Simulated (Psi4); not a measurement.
BI3: single-point calculation

- system: BI3, multiplicity 3
- method: HF/3-21G, UHF (Psi4 1.11)

The geometry is that of the parent species in another charge or spin state. The geometry comes from this level: PBE0-D4/def2-TZVP.

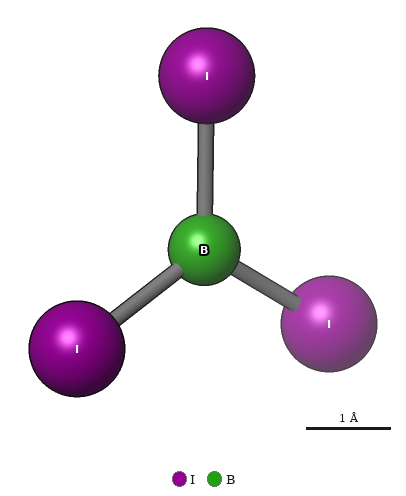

Fig. 1: The structure (ball-and-stick view, seen at a tilt).

**The input (bi3.py)**
```python
import psi4

psi4.set_memory('1600 MB')
psi4.set_num_threads(1)
psi4.set_output_file('run.log', False)

molecule = psi4.geometry("""
0 3
I     -1.308500    -0.295200     1.615600
B      0.013900    -0.015100    -0.005100
I      1.876800    -1.006300    -0.030300
I     -0.526500     1.256300    -1.600500
symmetry c1
no_reorient
no_com
""")

psi4.set_options(dict(reference='uhf', puream=True, e_convergence=1e-09, d_convergence=1e-08, scf_type='pk', maxiter=200))

energy_value, wavefunction = psi4.energy('scf/3-21G', molecule=molecule, return_wfn=True)
psi4.oeprop(wavefunction, 'QUADRUPOLE', 'MULLIKEN_CHARGES', 'DIPOLE', title='SCF')
print(f'total energy {energy_value:.8f} hartree = {energy_value * 27.211386:.5f} eV')
```

Run on 1 thread of Intel Xeon @ 2.90GHz (Ice Lake), 16 GiB of memory available, shared host.

Command:
```bash
python bi3.py
```

**Output**
```
h
    h
    h

    -----------------------------------------------------------------------

    Memory:     1.5 GiB
    Threads:    1
                ecpint, einsums, f̶o̶r̶t̶e̶, gauxc, gcp, g̶d̶m̶a̶, geometric, g̶p̶u̶_̶d̶f̶c̶c̶,
                i̶n̶t̶e̶g̶r̶a̶t̶o̶r̶x̶x̶, i̶p̶i̶, libefp, m̶d̶i̶, m̶p̶2̶d̶, m̶r̶c̶c̶, ooo,
                o̶p̶e̶n̶f̶e̶r̶m̶i̶o̶n̶p̶s̶i̶4̶, pcmsolver, p̶s̶i̶4̶f̶o̶c̶k̶c̶i̶, p̶s̶i̶x̶a̶s̶,
                p̶y̶e̶i̶n̶s̶u̶m̶s̶, r̶e̶s̶p̶, s̶i̶m̶i̶n̶t̶, s̶n̶s̶m̶p̶2̶,
                v̶2̶r̶d̶m̶_̶c̶a̶s̶s̶c̶f̶

   => Loading Basis Set <=

    Name: 3-21G
    Role: ORBITAL
    Keyword: BASIS

         ---------------------------------------------------------
                                   SCF
                              UHF Reference
                        1 Threads,   1525 MiB Core
         ---------------------------------------------------------

  ==> Geometry <==

    Molecular point group: c1
    Full point group: C1

    Geometry (in Angstrom), charge = 0, multiplicity = 3:

       Center              X                  Y                   Z               Mass
    ------------   -----------------  -----------------  -----------------  -----------------
         I           -1.308500000000    -0.295200000000     1.615600000000   126.904471900000
         B            0.013900000000    -0.015100000000    -0.005100000000    11.009305360000
         I            1.876800000000    -1.006300000000    -0.030300000000   126.904471900000
         I           -0.526500000000     1.256300000000    -1.600500000000   126.904471900000

  Running in c1 symmetry.

  Rotational constants: A =      0.01988  B =      0.01988  C =      0.00994 [cm^-1]
  Rotational constants: A =    596.05561  B =    596.02122  C =    298.02856 [MHz]
  Nuclear repulsion = 1419.323456888699411

  Charge       = 0
  Multiplicity = 3
  Electrons    = 164
  Nalpha       = 83
  Nbeta        = 81

  ==> Algorithm <==

  SCF Algorithm Type is PK.
  DIIS enabled.
  MOM disabled.
  Fractional occupation disabled.
  Guess Type is SAD.
  Energy threshold   = 1.00e-09
  Density threshold  = 1.00e-08
  Integral threshold = 1.00e-12

  ==> Primary Basis <==

  Basis Set: 3-21G
    Blend: 3-21G
    Number of shells: 44
    Number of basis functions: 102
    Number of Cartesian functions: 108
    Spherical Harmonics?: true
    Max angular momentum: 2

  ==> Integral Setup <==

  Using in-core PK algorithm.
   Calculation information:
      Number of atoms:                   4
      Number of AO shells:              44
      Number of primitives:            108
      Number of atomic orbitals:       108
      Number of basis functions:       102

      Integral cutoff                 1.00e-12
      Number of threads:                 1

  Performing in-core PK
  Using 27599262 doubles for integral storage.
  We computed 267160 shell quartets total.
  Whereas there are 490545 unique shell quartets.

  ==> DiskJK: Disk-Based J/K Matrices <==

    J tasked:                  Yes
    K tasked:                  Yes
    wK tasked:                  No
    Memory [MiB]:             1144
    Schwarz Cutoff:          1E-12

  Minimum eigenvalue in the overlap matrix is 2.9534661228E-02.
  Reciprocal condition number of the overlap matrix is 8.1975971404E-03.
    Using symmetric orthogonalization.

  ==> Pre-Iterations <==

  SCF Guess: Superposition of Atomic Densities via on-the-fly atomic UHF (no occupation information).

   -------------------------
    Irrep   Nso     Nmo
   -------------------------
     A        102     102
   -------------------------
    Total     102     102
   -------------------------

  ==> Iterations <==

                        Total Energy        Delta E     RMS |[F,P]|

   @UHF iter SAD: -20683.20211558316805   -2.06832e+04   0.00000e+00
   @UHF iter   1: -20686.29196455965575   -3.08985e+00   3.25533e-03 DIIS/ADIIS
   @UHF iter   2: -20686.35856193791551   -6.65974e-02   9.45916e-04 DIIS/ADIIS
   @UHF iter   3: -20686.36580558840797   -7.24365e-03   2.97701e-04 DIIS/ADIIS
   @UHF iter   4: -20686.36698071466890   -1.17513e-03   1.26120e-04 DIIS/ADIIS
   @UHF iter   5: -20686.36748175536923   -5.01041e-04   4.78821e-05 DIIS
   @UHF iter   6: -20686.36756257814341   -8.08228e-05   1.42771e-05 DIIS
   @UHF iter   7: -20686.36756969462294   -7.11648e-06   2.45141e-06 DIIS
   @UHF iter   8: -20686.36756985489046   -1.60268e-07   4.15085e-07 DIIS
   @UHF iter   9: -20686.36756986185355   -6.96309e-09   2.47633e-07 DIIS
   @UHF iter  10: -20686.36756986651380   -4.66025e-09   2.68496e-07 DIIS
   @UHF iter  11: -20686.36756985188913    1.46247e-08   1.60587e-07 DIIS
   @UHF iter  12: -20686.36756984542444    6.46469e-09   2.25532e-08 DIIS
   @UHF iter  13: -20686.36756984544627   -2.18279e-11   1.12913e-08 DIIS
   @UHF iter  14: -20686.36756984539534    5.09317e-11   1.97281e-09 DIIS
  Energy and wave function converged.

  ==> Post-Iterations <==

   @Spin Contamination Metric:   3.296779172E-02
   @S^2 Expected:                2.000000000E+00
   @S^2 Observed:                2.032967792E+00
   @S   Expected:                1.000000000E+00
   @S   Observed:                1.000000000E+00

    Orbital Energies [Eh]
    ---------------------

    Alpha Occupied:

       1A   -1170.032106     2A   -1170.032088     3A   -1170.031803
       4A   -180.074361     5A   -180.074351     6A   -180.074324
       7A   -168.317274     8A   -168.317171     9A   -168.317151
      10A   -168.316088    11A   -168.316073    12A   -168.316013
      13A   -168.315756    14A   -168.315740    15A   -168.315674
      16A    -37.845666    17A    -37.845651    18A    -37.845591
      19A    -32.736667    20A    -32.736656    21A    -32.736632
      22A    -32.735275    23A    -32.735271    24A    -32.735247
      25A    -32.733003    26A    -32.732997    27A    -32.732973
      28A    -24.187404    29A    -24.187401    30A    -24.187184
      31A    -24.186724    32A    -24.186717    33A    -24.186706
      34A    -24.184705    35A    -24.184449    36A    -24.184432
      37A    -24.184381    38A    -24.184378    39A    -24.184353
      40A    -24.183641    41A    -24.183637    42A    -24.183613
      43A     -7.631467    44A     -7.276705    45A     -7.276699
      46A     -7.276675    47A     -5.406048    48A     -5.406043
      49A     -5.406016    50A     -5.404967    51A     -5.404962
      52A     -5.404941    53A     -5.396632    54A     -5.396628
      55A     -5.396605    56A     -2.450671    57A     -2.450547
      58A     -2.450532    59A     -2.449536    60A     -2.449522
      61A     -2.449373    62A     -2.442072    63A     -2.441800
      64A     -2.441784    65A     -2.440182    66A     -2.440168
      67A     -2.440145    68A     -2.438254    69A     -2.438241
      70A     -2.438204    71A     -0.959093    72A     -0.880607
      73A     -0.880591    74A     -0.625976    75A     -0.496620
      76A     -0.496616    77A     -0.486521    78A     -0.400364
      79A     -0.400359    80A     -0.395859    81A     -0.395843
      82A     -0.387131    83A     -0.250303

    Alpha Virtual:

      84A      0.081120    85A      0.172533    86A      0.172544
      87A      0.447901    88A      0.495220    89A      0.495222
      90A      0.534813    91A      0.560296    92A      0.560301
      93A      0.561726    94A      0.589015    95A      0.589029
      96A      0.620711    97A      0.639823    98A      0.676863
      99A      0.676884   100A      0.756879   101A      0.756885
     102A      1.095050

    Beta Occupied:

       1A   -1170.031293     2A   -1170.031276     3A   -1170.030991
       4A   -180.073749     5A   -180.073739     6A   -180.073712
       7A   -168.316283     8A   -168.316268     9A   -168.316207
      10A   -168.315133    11A   -168.315118    12A   -168.315052
      13A   -168.314664    14A   -168.314559    15A   -168.314540
      16A    -37.844620    17A    -37.844606    18A    -37.844546
      19A    -32.735617    20A    -32.735612    21A    -32.735588
      22A    -32.732558    23A    -32.732547    24A    -32.732525
      25A    -32.731999    26A    -32.731993    27A    -32.731970
      28A    -24.186589    29A    -24.186588    30A    -24.186432
      31A    -24.185850    32A    -24.185849    33A    -24.185788
      34A    -24.184481    35A    -24.184226    36A    -24.184208
      37A    -24.183109    38A    -24.183106    39A    -24.183081
      40A    -24.182823    41A    -24.182815    42A    -24.182791
      43A     -7.610926    44A     -7.273611    45A     -7.273608
      46A     -7.273586    47A     -5.405618    48A     -5.405614
      49A     -5.405593    50A     -5.396949    51A     -5.396944
      52A     -5.396922    53A     -5.394361    54A     -5.394356
      55A     -5.394334    56A     -2.448314    57A     -2.448154
      58A     -2.448139    59A     -2.446565    60A     -2.446550
      61A     -2.446256    62A     -2.441367    63A     -2.441087
      64A     -2.441071    65A     -2.435935    66A     -2.435921
      67A     -2.435876    68A     -2.435189    69A     -2.435186
      70A     -2.435163    71A     -0.913786    72A     -0.847152
      73A     -0.847145    74A     -0.564486    75A     -0.466846
      76A     -0.466831    77A     -0.421276    78A     -0.374335
      79A     -0.374321    80A     -0.328898    81A     -0.328882

    Beta Virtual:

      82A     -0.150623    83A      0.125425    84A      0.137982
      85A      0.197423    86A      0.197433    87A      0.450627
      88A      0.511475    89A      0.511479    90A      0.544278
      91A      0.571207    92A      0.572470    93A      0.572479
      94A      0.595473    95A      0.595486    96A      0.641490
      97A      0.685910    98A      0.685927    99A      0.752338
     100A      0.778737   101A      0.778741   102A      1.136605

    Final Occupation by Irrep:
              A
    DOCC [    81 ]
    SOCC [     2 ]
    NA   [    83 ]
    NB   [    81 ]

  @UHF Final Energy: -20686.36756984539534

   => Energetics <=

    Nuclear Repulsion Energy =           1419.3234568886994111
    One-Electron Energy =              -31296.8517644947351073
    Two-Electron Energy =                9191.1607377606396767
    Total Energy =                     -20686.3675698453953373

  UHF NO Occupations:
  HONO-2 :   81  A 1.9917420
  HONO-1 :   82  A 1.0000000
  HONO-0 :   83  A 1.0000000
  LUNO+0 :   84  A 0.0082580
  LUNO+1 :   85  A 0.0027940
  LUNO+2 :   86  A 0.0027925
  LUNO+3 :   87  A 0.0008383

Computation Completed

Properties will be evaluated at   0.000000,   0.000000,   0.000000 [a0]

Properties computed using the SCF density matrix

 Multipole Moments:

 ------------------------------------------------------------------------------------
     Multipole            Electronic (a.u.)      Nuclear  (a.u.)        Total (a.u.)
 ------------------------------------------------------------------------------------

 L = 1.  Multiply by 2.5417464519 to convert [e a0] to [Debye]
 Dipole X            :         -4.3181503            4.3178352           -0.0003151
 Dipole Y            :          4.6699612           -4.6697022            0.0002590
 Dipole Z            :          1.5705492           -1.5705514           -0.0000022
 Magnitude           :                                                    0.0004079

 ------------------------------------------------------------------------------------

	total time  =          4 seconds =       0.07 minutes

Properties will be evaluated at   0.000000,   0.000000,   0.000000 [a0]

Properties computed using the SCF density matrix

 Multipole Moments:

 ------------------------------------------------------------------------------------
     Multipole            Electronic (a.u.)      Nuclear  (a.u.)        Total (a.u.)
 ------------------------------------------------------------------------------------

 L = 1.  Multiply by 2.5417464519 to convert [e a0] to [Debye]
 Dipole X            :         -4.3181503            4.3178352           -0.0003151
 Dipole Y            :          4.6699612           -4.6697022            0.0002590
 Dipole Z            :          1.5705492           -1.5705514           -0.0000022
 Magnitude           :                                                    0.0004079

 L = 2.  Multiply by 1.3450342976 to convert [e a0^2] to [Debye ang]
 Quadrupole XX       :      -1110.1542729         1043.1932468          -66.9610261
 Quadrupole XY       :        407.9927897         -409.5378164           -1.5450267
 Quadrupole XZ       :        250.4392960         -251.3880481           -0.9487521
 Quadrupole YY       :       -575.8581973          506.8732933          -68.9849039
 Quadrupole YZ       :        463.2973639         -465.0532058           -1.7558420
 Quadrupole ZZ       :      -1046.2173048          979.0154941          -67.2018107
 Traceless XX        :       -199.4110145          200.1659020            0.7548875
 Traceless YY        :        334.8850610         -336.1540514           -1.2689904
 Traceless ZZ        :       -135.4740465          135.9881494            0.5141029

 ------------------------------------------------------------------------------------
  Mulliken Charges: (a.u.)
   Center  Symbol    Alpha    Beta     Spin     Total
       1     I    26.47094 26.19542  0.27552  0.33364
       2     B     3.58724  2.41365  1.17359 -1.00089
       3     I    26.47088 26.19553  0.27535  0.33359
       4     I    26.47094 26.19540  0.27554  0.33366

   Total alpha = 83.00000, Total beta = 81.00000, Total charge = -0.00000
```

**Standard output**
```
total energy -20686.36756985 hartree = -562904.73288 eV
```

**Key numbers**

```json
{"quantity": "outcome", "value": "converged"}
{"quantity": "total energy", "value": "−20686.367570 hartree"}
{"quantity": "basis functions", "value": "102"}
{"quantity": "⟨S²⟩", "value": "2.033"}
{"quantity": "dipole moment", "value": "0.00 D"}
{"quantity": "wall time", "value": "4.5 s"}
{"quantity": "peak memory", "value": "0.39 GiB"}
```
